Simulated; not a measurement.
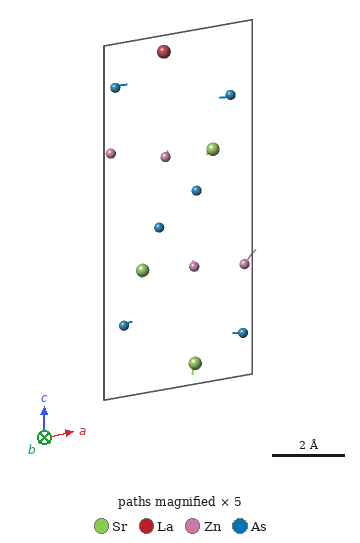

A Born-Oppenheimer molecular dynamics run of a defect cell of composition Sr3LaZn4As6 (14 atoms in the cell), 20 fs long. Lines trace each atom's path, in the colour of its element; spheres stand at the starting positions. The excursions are magnified 5 times. Seen along the b axis in the simulation cell.

Theory: DFT, PAW plane waves, PBE. Set-up: plane-wave cutoff 420 eV; k-point mesh 4 × 2 × 2; Fermi-Dirac smearing 0.1 eV; Langevin thermostat (NVT); set temperature 300 K; time step 1 fs.

The input:
```yaml
crystal:
  lattice:
    - [0.016629, 4.344523, 0.019377]
    - [8.599605, -2.140733, 0.03234]
    - [-1.139004, 2.124559, -9.777625]
  atoms:
    - { symbol: Sr, position: [0.260439, 0.871818, 0.347319] }
    - { symbol: Sr, position: [0.735531, 0.125348, 0.654033] }
    - { symbol: La, position: [0.403971, 0.741837, 0.953616] }
    - { symbol: Sr, position: [0.615617, 0.274191, 0.058525] }
    - { symbol: Zn, position: [0.045961, 0.75212, 0.692821] }
    - { symbol: Zn, position: [0.948064, 0.247516, 0.313818] }
    - { symbol: Zn, position: [0.415163, 0.472453, 0.65547] }
    - { symbol: Zn, position: [0.608786, 0.520384, 0.33193] }
    - { symbol: As, position: [0.076037, 0.032509, 0.876287] }
    - { symbol: As, position: [0.937977, 0.981955, 0.120558] }
    - { symbol: As, position: [0.134383, 0.503201, 0.200325] }
    - { symbol: As, position: [0.854359, 0.503552, 0.798612] }
    - { symbol: As, position: [0.372575, 0.22754, 0.459644] }
    - { symbol: As, position: [0.625224, 0.774208, 0.545101] }
kpoints:
  mp_grid: { grid: [4, 2, 2] }
magnetization:
  spin_polarized: false
scf:
  occupations: { method: fermi_dirac, width: 0.1 }
hamiltonian:
  pseudopotentials: { kind: paw }
  xc: pbe
basis:
  ecutwfc: 420
md:
  timestep: 1.0
  n_steps: 20
  ensemble: nvt_langevin
  temperature: 300.0
  initial_velocities: maxwell_boltzmann
  seed: 500438
```

Launched with:
```bash
dft run input.yaml --threads 2 --pin off --max-ram 2560MiB --backend cpu --events-out ev --progress --plain --runs-dir out
```

How do the atoms move?

In the second half of the run the atoms are, in the root-mean-square, this far from where they began (common drift taken out): Sr 0.06 Å, Zn 0.05 Å, As 0.05 Å, La 0.04 Å. The run lasts only 20 fs, too short to tell vibration from diffusion.

Limits of the set-up: the periodic images lie only 4.3 Å apart, so the values are limited by the cell's size.

The run took 9.5 min on 2 threads of Arm Neoverse N1, on a shared host, peak memory 1.2 GiB.
